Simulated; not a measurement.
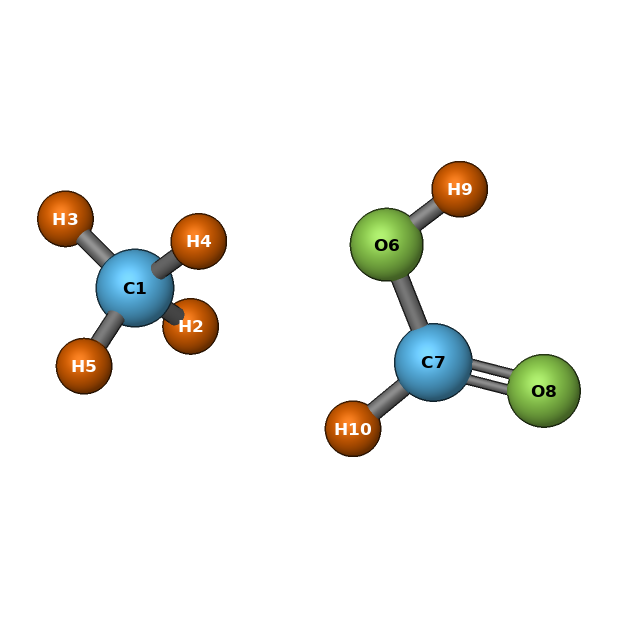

The questions are on Mulliken charges. The geometry was computed by an optimisation with PBE-D4/def2-SVP. No frequency run is at hand to confirm it as a minimum. Properties computed with RKS PBE-D4/def2-SVP.

Which atom carries the highest charge (most positive or least negative)?

H9 (0.18 e).

And the lowest?

C1, O8 (−0.20 e).

List the Mulliken charges.

| atom | value (e) |
| --- | --- |
| C1 | −0.20 |
| H2 | 0.04 |
| H3 | 0.04 |
| H4 | 0.05 |
| H5 | 0.04 |
| O6 | −0.15 |
| C7 | 0.17 |
| O8 | −0.20 |
| H9 | 0.18 |
| H10 | 0.03 |

Mulliken values depend strongly on the basis set and can even reverse the polarity of a bond.

Timing: the run behind this (10 atoms in its input) needed 2 s on 4 threads of AMD EPYC 9R45. The host was shared, and the program was a development build.
